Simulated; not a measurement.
## Lattice dynamics of HgTe (model cell, started as NiAs type)

Wanted: phonon frequencies of HgTe (model cell, started as NiAs type) and what follows from them.

Program: an electronic-structure code. Level of theory: DFT PBE, scalar-relativistic, plane waves, PAW. Results are calculated unless marked as measured.

The structure was built from a prototype and need not be the compound's stable phase.

### Step 1. The structure

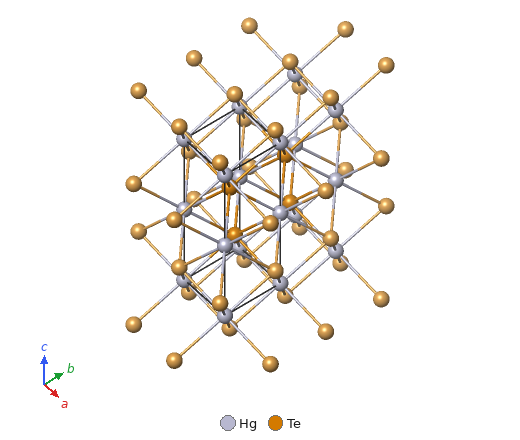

The starting structure, seen from a free direction (mercury light grey, tellurium orange). 1×2×1 cells are drawn. Some periodic images of atoms are drawn too.

### Step 2. Bringing the structure to rest

Harmonic phonons are second derivatives at a point where the forces vanish, and they are wanted at zero stress, so atoms and cell are relaxed first.

input.yaml

```yaml
crystal:
  lattice:
    - [4.43087, 0.0, 0.0]
    - [-2.21544, 3.83725, 0.0]
    - [0.0, 0.0, 7.0894]
  atoms:
    - { symbol: Hg, position: [0.0, 0.0, 0.0] }
    - { symbol: Hg, position: [0.0, 0.0, 0.5] }
    - { symbol: Te, position: [0.333333, 0.666667, 0.25] }
    - { symbol: Te, position: [0.666667, 0.333333, 0.75] }
kpoints:
  mp_grid: { grid: [9, 9, 6] }
hamiltonian:
  xc: pbe
scf:
  occupations: { method: gaussian, width: 0.1 }
output:
  forces: true
  stress: true
  eigenvalues: true
relax:
  adjacent_minimum: "off"
  f_tol: 0.005
  max_steps: 80
  cell: { stress_tol: 0.05 }
```

Launch:

```sh
dft run input.yaml --threads 4 --pin off --max-ram 7168MiB --backend cpu --events-out ev --progress --plain --runs-dir out
```

Numbers of over 12 decimals in the logs are rounded to 6 here.

The program printed:

```text
Warning: the atoms were moved onto the symmetric positions of the space group found under crystal.symmetry.tolerance 1.0e-5 (fractional; no operation is sought that the atoms, as they stand in a round, miss by more than twice it, and no atom is moved by as much as it), and the run uses the moved positions. Before a round's move an operation carried an atom to 4.43e-6 Å from where it should land, the largest such dist [...]
Engine: dft, x86_64-unknown-linux-gnu
Pseudopotentials: kind: paw
Pseudopotential: Hg, paw, valence charge 20, recommended cutoff 420 eV (normal), Hg.paw
Pseudopotential: Te, paw, valence charge 16, recommended cutoff 420 eV (normal), Te.paw
Functional definition: PBE
  parameter kappa = 0.804
  parameter beta = 0.066725
  exchange = pbe_x(kappa = kappa, mu = beta*pi^2/3)
  correlation = pbe_c(beta = beta)
Crystal: 4 atoms, lattice volume = 120.537 Å³
Basis set: ecut = 420 eV, 2333 PW (Γ), exchange–correlation on 60×60×96 points (8 copies of the dense FFT grid, shifted against one another)
Bands: 44, of which v1, the nominal top of the filled ones, is band 36 counted from 1 (35 counted from 0)
Symmetry: 24 space group operations
Space group: P63/mmc (ITA 194), of the structure as read, at distance tolerance 4.9e-5 Å
k-points: 48 of 486
Non-local potential: Hg, projectors of the file, l = 0: 3, l = 1: 2, l = 2: 2, l = 3: 1
Non-local potential: Te, projectors of the file, l = 0: 2, l = 1: 2, l = 2: 2, l = 3: 2
PAW form: soft (Blöchl's): semilocal exchange-correlation on the pseudo side does not see the compensation charge
PAW one-centre angular grid: Hg, 590 points (default); XC on 64 Gauss nodes
PAW one-centre angular grid: Te, 590 points (default); XC on 64 Gauss nodes
Initial density: superposition of atomic densities (neutral atoms: chi_scale 0, normalization atom), corrected by the library's trained network
Initial wavefunctions: pseudopotential atomic-orbital guess
Functional: x = pbe(κ = 0.804, μ = 0.219515), c = pbe(β = 0.066725)
SCF iter   1: F=—  HF=-41586.639077 eV  |F-HF|=—  |Δ(HF+E_count)|=         —  Δρ=1.08e-3  dr2=1.05e-3  ethr=1.77e-3  ⟨swp⟩=7.0  Hψ=8236  notcnv=0  defer=29
preconditioner: auto → LDOS  [metal: Δε(μ)=0.011 eV  Ē_g=10.164 eV  σ=0.100 eV  W_gap=0.06  n_scr=34 (ndim 8)  ℏωp=20.3 eV  f_vac=0.057  D(μ)=1.58/eV (n_scr^D=2)  β→1.0]
SCF iter   2: F=—  HF=-41586.640295 eV  |F-HF|=—  |Δ(HF+E_count)|=   1.22e-3  Δρ=2.76e-4  dr2=5.72e-5  ethr=1.46e-6  ⟨swp⟩=3.5  Hψ=5014  notcnv=0  defer=39
SCF iter   3: F=—  HF=-41586.640284 eV  |F-HF|=—  |Δ(HF+E_count)|=   1.03e-5  Δρ=7.95e-5  dr2=7.00e-6  ethr=7.94e-8  ⟨swp⟩=2.0  Hψ=3630  notcnv=0  defer=39
SCF iter   4: F=—  HF=-41586.640284 eV  |F-HF|=—  |Δ(HF+E_count)|=   3.69e-7  Δρ=4.15e-5  dr2=1.67e-6  ethr=9.72e-9  ⟨swp⟩=2.2  Hψ=3691  notcnv=0  defer=39
SCF iter   5: F=—  HF=-41586.640283 eV  |F-HF|=—  |Δ(HF+E_count)|=   4.40e-7  Δρ=1.22e-5  dr2=1.71e-7  ethr=2.31e-9  ⟨swp⟩=2.4  Hψ=3417  notcnv=0  defer=39
SCF iter   6: F=-41586.640283 eV  HF=-41586.640283 eV  |F-HF|=6.48e-9  |Δ(HF+E_count)|=   4.74e-8  Δρ=3.17e-6  dr2=1.01e-8  ethr=1.39e-10  ⟨swp⟩=10.0  Hψ=9493  notcnv=0
SCF 1 converged in 6 iterations: F = -41586.640283 eV  dr2 = 1.01e-8
  greatest PAW one-centre occupation: 1.000 electrons in one spin orbital (limit 2), on the Hg atom at site 1 (counted from 0), in its partial waves of l = 0
relax step   1: F+E_penalty+E_count = -41586.64028336 eV  Δ(F+E_penalty+E_count) = +0.000e0 eV  max|allowed force component| = 5.782e-18 eV/Å  Δτ_max = 0.0000 Å  P = -0.616 GPa  Ω = 120.537 Å³  (6 SCF iters, dr2 threshold 1.00e-7 eV, accepted)
Crystal: 4 atoms, lattice volume = 117.694 Å³
Basis set: ecut = 420 eV, 2299 PW (Γ), exchange–correlation on 60×60×96 points (8 copies of the dense FFT grid, shifted against one another)
Initial density: handed on by an earlier stage of this run
Initial wavefunctions: those handed on with the density
iter 1 solved again at ethr=3.27e-6 eV; its pass at ethr=3.10e-3 eV (dr2=2.35e-3 eV) is discarded
SCF iter   1: F=—  HF=-41586.692242 eV  |F-HF|=—  |Δ(HF+E_count)|=         —  Δρ=1.32e-3  dr2=2.43e-3  ethr=3.27e-6  ⟨swp⟩=3.0  Hψ=11921  notcnv=0
preconditioner: auto → LDOS  [metal: Δε(μ)=0.014 eV  Ē_g=10.259 eV  σ=0.100 eV  W_gap=0.08  n_scr=34 (ndim 8)  ℏωp=20.5 eV  f_vac=0.047  D(μ)=1.41/eV (n_scr^D=2)  β→1.0]
SCF iter   2: F=—  HF=-41586.691876 eV  |F-HF|=—  |Δ(HF+E_count)|=   3.67e-4  Δρ=4.84e-4  dr2=2.62e-4  ethr=3.27e-6  ⟨swp⟩=2.0  Hψ=2976  notcnv=0
SCF iter   3: F=—  HF=-41586.691765 eV  |F-HF|=—  |Δ(HF+E_count)|=   1.11e-4  Δρ=1.54e-4  dr2=2.24e-5  ethr=3.64e-7  ⟨swp⟩=2.0  Hψ=3744  notcnv=0
SCF iter   4: F=—  HF=-41586.691758 eV  |F-HF|=—  |Δ(HF+E_count)|=   7.34e-6  Δρ=2.67e-5  dr2=8.55e-7  ethr=3.11e-8  ⟨swp⟩=2.0  Hψ=3723  notcnv=0
SCF iter   5: F=-41586.691758 eV  HF=-41586.691758 eV  |F-HF|=1.86e-8  |Δ(HF+E_count)|=   6.70e-8  Δρ=5.19e-6  dr2=2.35e-8  ethr=5.56e-10  ⟨swp⟩=6.7  Hψ=8474  notcnv=0
SCF 2 converged in 5 iterations: F = -41586.691758 eV  dr2 = 2.35e-8
relax step   2: F+E_penalty+E_count = -41586.69175792 eV  Δ(F+E_penalty+E_count) = -5.147e-2 eV  max|allowed force component| = 6.361e-18 eV/Å  Δτ_max = 0.0000 Å  P = +0.176 GPa  Ω = 117.694 Å³  energy of the carried Pulay correction = +6.179e-4 eV  (5 SCF iters, dr2 threshold 4.00e-7 eV, accepted)
Crystal: 4 atoms, lattice volume = 117.808 Å³
iter 1 solved again at ethr=1.74e-6 eV; its pass at ethr=3.10e-3 eV (dr2=1.25e-3 eV) is discarded
SCF iter   1: F=—  HF=-41586.701257 eV  |F-HF|=—  |Δ(HF+E_count)|=         —  Δρ=1.01e-3  dr2=1.35e-3  ethr=1.74e-6  ⟨swp⟩=3.0  Hψ=11800  notcnv=0
preconditioner: auto → LDOS  [metal: Δε(μ)=0.049 eV  Ē_g=10.256 eV  σ=0.100 eV  W_gap=0.26  n_scr=34 (ndim 8)  ℏωp=20.5 eV  f_vac=0.042  D(μ)=1.48/eV (n_scr^D=2)  β→1.0]
SCF iter   2: F=—  HF=-41586.701088 eV  |F-HF|=—  |Δ(HF+E_count)|=   1.70e-4  Δρ=3.09e-4  dr2=1.31e-4  ethr=1.74e-6  ⟨swp⟩=2.0  Hψ=2976  notcnv=0
SCF iter   3: F=—  HF=-41586.701045 eV  |F-HF|=—  |Δ(HF+E_count)|=   4.27e-5  Δρ=7.27e-5  dr2=7.77e-6  ethr=1.82e-7  ⟨swp⟩=2.0  Hψ=2979  notcnv=0
SCF iter   4: F=—  HF=-41586.701044 eV  |F-HF|=—  |Δ(HF+E_count)|=   7.19e-7  Δρ=3.51e-5  dr2=1.22e-6  ethr=1.08e-8  ⟨swp⟩=2.0  Hψ=3748  notcnv=0
SCF iter   5: F=-41586.701044 eV  HF=-41586.701044 eV  |F-HF|=1.28e-8  |Δ(HF+E_count)|=   3.73e-7  Δρ=3.90e-6  dr2=1.29e-8  ethr=5.56e-10  ⟨swp⟩=6.9  Hψ=8528  notcnv=0
SCF 3 converged in 5 iterations: F = -41586.701044 eV  dr2 = 1.29e-8
relax step   3: F+E_penalty+E_count = -41586.70104408 eV  Δ(F+E_penalty+E_count) = -9.286e-3 eV  max|allowed force component| = 9.469e-18 eV/Å  Δτ_max = 0.0000 Å  P = -0.064 GPa  Ω = 117.808 Å³  energy of the carried Pulay correction = +6.015e-4 eV  (5 SCF iters, dr2 threshold 4.00e-7 eV, accepted)
[...]
relax step   4: F+E_penalty+E_count = -41586.70118205 eV  Δ(F+E_penalty+E_count) = -1.380e-4 eV  max|allowed force component| = 1.084e-17 eV/Å  Δτ_max = 0.0000 Å  P = +0.005 GPa  Ω = 117.671 Å³  energy of the carried Pulay correction = +6.303e-4 eV  (4 SCF iters, dr2 threshold 4.71e-8 eV, accepted)
Basis set: ecut = 420 eV, 2299 PW (Γ), exchange–correlation on 60×60×100 points (8 copies of the dense FFT grid, shifted against one another)
Initial wavefunctions: pseudopotential atomic-orbital guess (no wavefunctions were taken with the density)
iter 1 solved again at ethr=6.60e-8 eV; its pass at ethr=3.10e-3 eV (dr2=4.75e-5 eV) is discarded
SCF iter   1: F=—  HF=-41586.699840 eV  |F-HF|=—  |Δ(HF+E_count)|=         —  Δρ=2.21e-4  dr2=2.79e-6  ethr=6.60e-8  ⟨swp⟩=4.0  Hψ=14161  notcnv=0
preconditioner: auto → LDOS  [metal: Δε(μ)=0.018 eV  Ē_g=10.254 eV  σ=0.100 eV  W_gap=0.10  n_scr=34 (ndim 8)  ℏωp=20.5 eV  f_vac=0.043  D(μ)=1.49/eV (n_scr^D=2)  β→1.0]
SCF iter   2: F=—  HF=-41586.700514 eV  |F-HF|=—  |Δ(HF+E_count)|=   6.74e-4  Δρ=1.85e-5  dr2=2.79e-7  ethr=3.87e-9  ⟨swp⟩=2.0  Hψ=3840  notcnv=0
SCF iter   3: F=—  HF=-41586.700514 eV  |F-HF|=—  |Δ(HF+E_count)|=   1.08e-7  Δρ=9.64e-6  dr2=8.64e-8  ethr=3.87e-10  ⟨swp⟩=2.0  Hψ=3840  notcnv=0
SCF iter   4: F=—  HF=-41586.700514 eV  |F-HF|=—  |Δ(HF+E_count)|=   3.55e-9  Δρ=1.97e-6  dr2=3.51e-9  ethr=1.20e-10  ⟨swp⟩=2.0  Hψ=3496  notcnv=0
SCF iter   5: F=—  HF=-41586.700514 eV  |F-HF|=—  |Δ(HF+E_count)|=  4.58e-10  Δρ=3.77e-7  dr2=1.23e-10  ethr=4.87e-12  ⟨swp⟩=2.1  Hψ=3763  notcnv=0
SCF iter   6: F=-41586.700514 eV  HF=-41586.700514 eV  |F-HF|=2.91e-11  |Δ(HF+E_count)|=    0.00e0  Δρ=4.55e-8  dr2=2.24e-12  ethr=1.00e-12  ⟨swp⟩=6.2  Hψ=8099  notcnv=0
SCF 5 converged in 6 iterations: F = -41586.700514 eV  dr2 = 2.24e-12
relax step   5: F+E_penalty+E_count = -41586.70051420 eV  Δ(F+E_penalty+E_count) = +6.679e-4 eV  max|allowed force component| = 1.200e-17 eV/Å  Δτ_max = 0.0000 Å  P = +0.001 GPa  Ω = 117.671 Å³  stress off target by 2.09e-3 GPa  SCF on the basis re-selected at this cell (its energy is not comparable with the rows above)  (6 SCF iters)
basis re-selected at this cell: Δ(F+E_penalty+E_count) = +6.679e-4 eV, ΔP = -0.004 GPa vs the last step (what re-selecting the basis moved, of the pressure what is left beyond the Pulay correction that the steps carried, after the strain that the cell walked since its last selection, with what the two solves' SCF thresholds leave and, on support functions, any second-order correction that the steps lacked; it is no measure of the basis error at this ecutwfc). The dense FFT grid was sized anew with the basis: this SCF ran on 30×30×50 points, the steps before it on 30×30×48, so part of this shift can come from that change (see relax.cell in the input reference). [rest of the remark cut]
SCF converged after 6 iterations
Free energy (F): -41586.700514 eV
Harris-Foulkes:  -41586.700514 eV  (|F-HF|=2.91e-11)
Internal energy: -41586.693077 eV  (E = F + TS)
E sigma→0 (E₀):  -41586.696796 eV
Entropy (-TS):   -0.007437 eV (-1.859 meV/atom)
Fermi energy:    10.516202 eV
--- Per-component energies (eV) ---
  E_band       = -1394.075421
  E_kinetic    = 1566.134060
  E_local      = -8233.628986  (includes V_loc(G=0)·N_el)
  E_nonlocal   = -475.187845
  E_hartree    = 4061.078027
  E_xc         = -688.172243
  E_vxc        = -731.194397  (∫ρ·V_xc dr)
  E_paw        = -29213.380523  (= ΣΔE_a)
  E_vpaw       = -1642.355601  (= ΣTr[D̂ρ^β])
  E_aug_tail   = 0.001388  (compensation charges beyond the density's cutoff)
  E_ewald      = -8603.536955
  E_smearing   = -0.007437  (= −TS)
  E_closure    = 0.000000  (closes the sum)
  Σ components = -41586.700514   (vs F -41586.700514, Δ=0.00e0)
--- Forces (eV/Å), atoms counted from 1 ---
  atom   1  Hg    -0.00000000     0.00000000     0.00000000
  atom   2  Hg    -0.00000000    -0.00000000     0.00000000
  atom   3  Te     0.00000000    -0.00000000    -0.00000000
  atom   4  Te    -0.00000000     0.00000000     0.00000000
  max |Σ_I F_I| component: 5.78e-19 eV/Å
--- Stress (GPa, compression-positive) ---
        0.002093       0.000000      -0.000000
        0.000000       0.002093       0.000000
       -0.000000       0.000000      -0.000692
  P = ⅓ Tr σ = 0.0012 GPa (0.012 kbar)
--- Band table (eV; the first three rows and the last of 48) ---
  k-point 0: bands = [... 32 lower, 9.4806, 9.9542, 9.9542, 10.8558, 10.8558, 13.3301, 14.8717, 15.6236, ... 4 higher]
  k-point 1: bands = [... 32 lower, 10.0176, 10.0176, 10.4197, 10.7988, 10.7988, 13.2455, 14.8795, 15.6452, ... 4 higher]
  k-point 2: bands = [... 32 lower, 10.1887, 10.1887, 10.6402, 10.6402, 11.4265, 12.9117, 15.0407, 15.7254, ... 4 higher]
  k-point 47: bands = [... 32 lower, 7.3269, 7.3269, 10.2739, 10.2739, 11.3635, 11.3635, 13.5345, 13.5345, ... 4 higher]
--- Relaxed structure (4 steps of the walk, 4 accepted, 1 SCFs on fresh bases) ---
  F+E_penalty+E_count = -41586.70051420 eV   max|allowed force component| = 1.200e-17 eV/Å   (the final SCF, on the basis selected at the relaxed cell)
  cell:  # Å, volume = 117.6714 Å³
    - [4.270777, 2.782447869010718e-6, 1.2019727723088493e-18]
    - [-2.135391, 3.698600, -6.009870643350893e-19]
    - [1.9231575987145614e-18, 0, 7.449486]
  atoms:
    - { symbol: Hg, position: [0, 0, 0] }
    - { symbol: Hg, position: [0.0, 0, 0.5] }
    - { symbol: Te, position: [0.333333, 0.666667, 0.25] }
    - { symbol: Te, position: [0.666667, 0.333333, 0.75] }
```

The job ended after 4.9 s (4 threads of AMD EPYC 9R45, shared host; peak memory 0.63 GiB).

Step by step:

```csv
step,energy less that of the first step (eV),largest force component (eV/Å),pressure (GPa),volume (Å³)
1,0.0000,0.0000,-0.62,120.54
2,-0.0515,0.0000,0.18,117.69
3,-0.0608,0.0000,-0.06,117.81
4,-0.0609,0.0000,0.00,117.67
5*,-0.0602,0.0000,0.00,117.67
```

Relaxation steps marked * repeat the geometry before them on a plane-wave basis chosen anew for their cell, so energy and pressure can jump there.

Forces are held to the 24 operations that the run works with; a distortion that breaks them can't arise in this run.

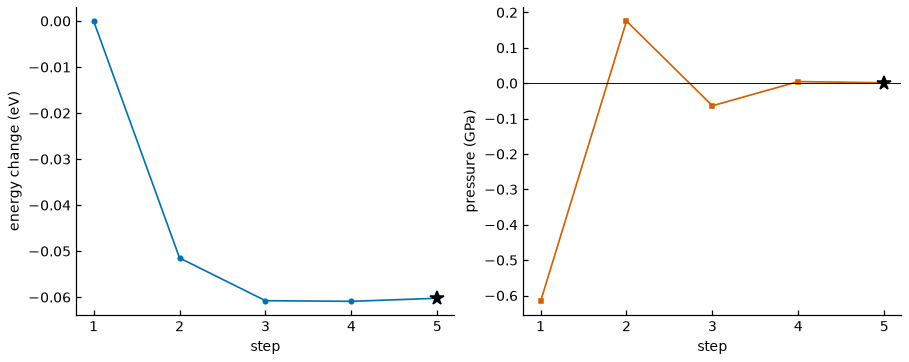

Energy and pressure along the relaxation. Stars mark steps on a basis chosen anew.

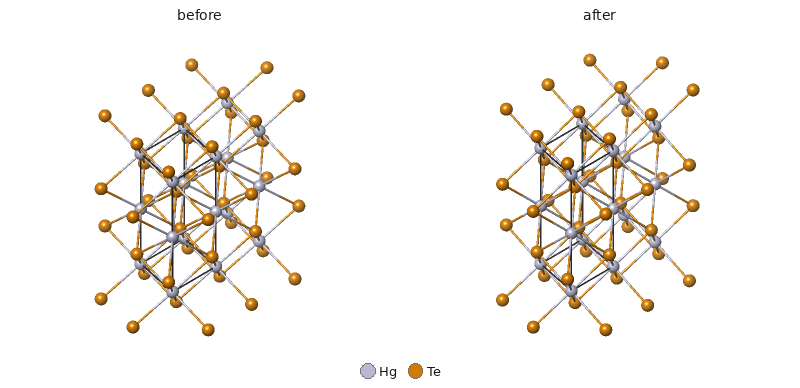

The structure before and after the relaxation, drawn at the same scale.

```csv
"conventional cell, symmetrised",before,after,change
a (Å),4.431,4.271,-3.6 %
b (Å),4.431,4.271,-3.6 %
c (Å),7.089,7.449,+5.1 %
volume (Å³/atom),30.13,29.42,-2.4 %
```

The relaxed structure:

```cif
data_structure
_symmetry_space_group_name_H-M 'P 1'
_symmetry_Int_Tables_number 1
_cell_length_a 4.2708
_cell_length_b 4.2708
_cell_length_c 7.4495
_cell_angle_alpha 90.000
_cell_angle_beta 90.000
_cell_angle_gamma 120.000
_cell_volume 117.67
loop_
_atom_site_label
_atom_site_type_symbol
_atom_site_fract_x
_atom_site_fract_y
_atom_site_fract_z
_atom_site_occupancy
Hg1 Hg 0.00000 0.00000 0.00000 1
Hg2 Hg 0.00000 0.00000 0.50000 1
Te3 Te 0.33333 0.66667 0.25000 1
Te4 Te 0.66667 0.33333 0.75000 1
```

Numbers from this step:

```yaml
pressure: 0.001165 GPa
volume_per_atom: 29.42 Å³
gap_on_the_k_mesh: 0 eV
```

In this step the volume went from 30.13 to 29.42 Å³/atom.

### Step 3. Relaxing to small forces for the phonons

Phonons need a cell at rest on their own settings, so the relaxation is repeated with tight tolerances on forces and stress on the k mesh and occupations of the first response run.

input.yaml

```yaml
crystal:
  lattice:
    - [4.2707769974, 2.7824e-06, 0.0]
    - [-2.1353909084, 3.6985999824, 0.0]
    - [0.0, 0.0, 7.4494862539]
  atoms:
    - { symbol: Hg, position: [0.0, 0.0, 0.0] }
    - { symbol: Hg, position: [0.0, 0.0, 0.5] }
    - { symbol: Te, position: [0.3333333333, 0.6666666667, 0.25] }
    - { symbol: Te, position: [0.6666666667, 0.3333333333, 0.75] }
kpoints:
  mp_grid: { grid: [10, 10, 6] }
hamiltonian:
  xc: pbe
scf:
  occupations: { method: methfessel_paxton, width: 0.15 }
output:
  forces: true
  stress: true
  eigenvalues: true
  write_density: true
  write_potential: true
  elf: true
  volumetric_format: npy
relax:
  adjacent_minimum: "off"
  f_tol: 0.001
  max_steps: 60
  cell: { stress_tol: 0.01 }
```

The program printed:

```text
[...]
Crystal: 4 atoms, lattice volume = 117.671 Å³
Basis set: ecut = 420 eV, 2299 PW (Γ), exchange–correlation on 60×60×100 points (8 copies of the dense FFT grid, shifted against one another)
Bands: 44, of which v1, the nominal top of the filled ones, is band 36 counted from 1 (35 counted from 0)
Symmetry: 24 space group operations
[...]
k-points: 56 of 600
[...]
--- Relaxed structure (3 steps of the walk, 3 accepted, 1 SCFs on fresh bases) ---
[...]
cell:  # Å, volume = 117.6142 Å³
    - [4.264719, 2.778493812956342e-6, 0.0]
    - [-2.132362, 3.693353, 0.0]
    - [0.0, 0.0, 7.467036]
  atoms:
    - { symbol: Hg, position: [0, 0, 0] }
    - { symbol: Hg, position: [0, 0, 0.500000] }
    - { symbol: Te, position: [0.333333, 0.666667, 0.250000] }
    - { symbol: Te, position: [0.666667, 0.333333, 0.75] }
[key lines of the parts left out:]
SCF converged after 5 iterations
Free energy (F): -41586.690016 eV
Fermi energy:    10.472399 eV
P = ⅓ Tr σ = -0.0031 GPa (-0.031 kbar)
```

Wall time 4.6 s (4 threads); peak memory 0.65 GiB; 17 s of CPU time.

Relaxation path:

```csv
step,energy less that of the first step (eV),largest force component (eV/Å),pressure (GPa),volume (Å³)
1,0.0000,0.0000,-0.01,117.67
2,-0.0001,0.0000,0.00,117.61
3,-0.0001,0.0000,0.00,117.61
4*,-0.0001,0.0000,0.00,117.61
```

Relaxation steps marked * repeat the geometry before them on a plane-wave basis chosen anew for their cell, so energy and pressure can jump there.

The run keeps the 24 symmetry operations that it works with, so distortions that break them were not tested.

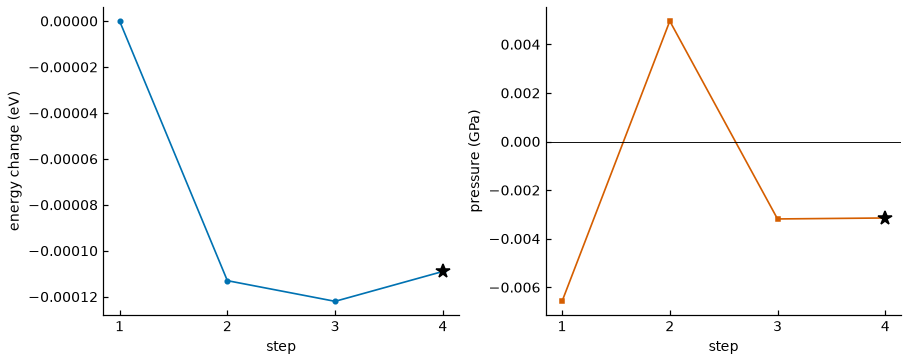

Energy and pressure along the relaxation. Stars mark steps on a basis chosen anew.

```csv
"conventional cell, symmetrised",before,after,change
a (Å),4.271,4.265,-0.1 %
b (Å),4.271,4.265,-0.1 %
c (Å),7.449,7.467,+0.2 %
volume (Å³/atom),29.42,29.40,-0.0 %
```

The relaxed structure:

```xyz
4
Lattice="4.2647 0.0000 0.0000 -2.1324 3.6934 0.0000 0.0000 0.0000 7.4670" Properties=species:S:1:pos:R:3 pbc="T T T"
Hg    0.0000    0.0000    0.0000
Hg    0.0000    0.0000    3.7335
Te    0.0000    2.4622    1.8668
Te    2.1324    1.2311    5.6003
```

Numbers from this step:

```yaml
pressure: -0.003145 GPa
volume_per_atom: 29.40 Å³
```

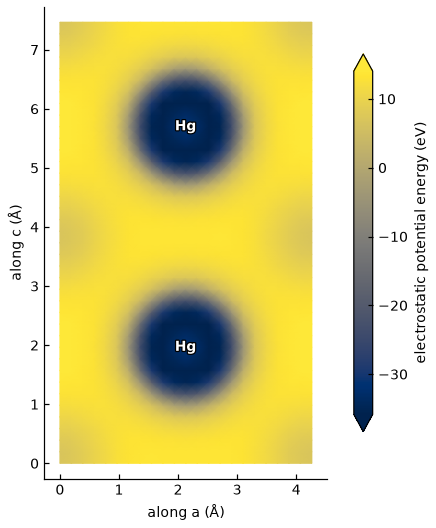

Electrostatic potential energy in the ac plane at fractional y = 1.000, with atoms of Hg within 0.2 Å of it. With pseudopotentials it is smooth inside the atoms' cores, unlike the true potential. The map starts off the cell's origin, so that atoms lie inside it.

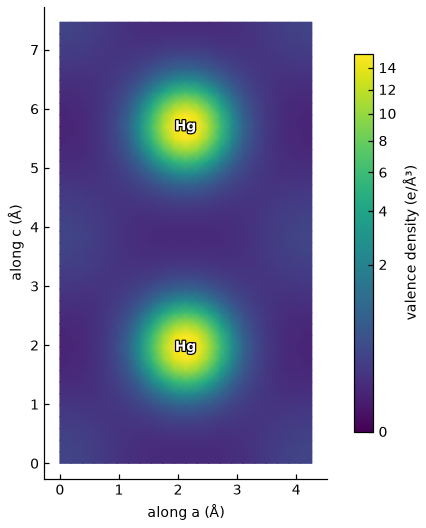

Valence density in the ac plane at fractional y = 1.000, with atoms of Hg within 0.2 Å of it. It is the smooth field of the valence electrons, not physical close to the nuclei. The map starts off the cell's origin, so that atoms lie inside it. The colour scale is stretched toward low values.

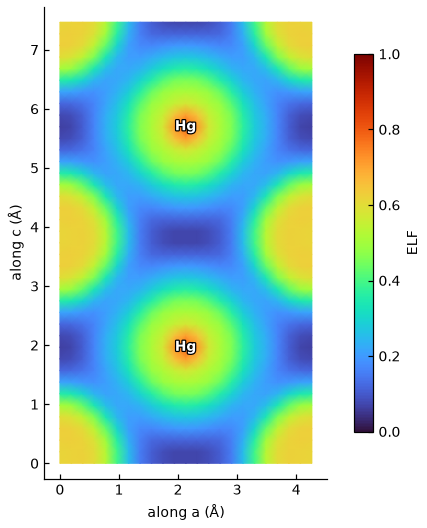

ELF in the ac plane at fractional y = 1.000, with atoms of Hg within 0.2 Å of it. It is the smooth field of the valence electrons, not physical close to the nuclei. The map starts off the cell's origin, so that atoms lie inside it.

The forces vanish by symmetry and the pressure is -0.003 GPa, within the tolerances set. The cell now holds 29.40 Å³/atom.

(Part 1 of 2 ends here.)

[Logs are printed without paths, hosts, clocks, repeated set-up lines and the standing remarks that a program may print on its own settings, such as how far it seeks lower states.]

[Hosts, paths, dates, database ids (printed as entryN), source tags and the programs' standing remarks are cut or masked in the printed files.]
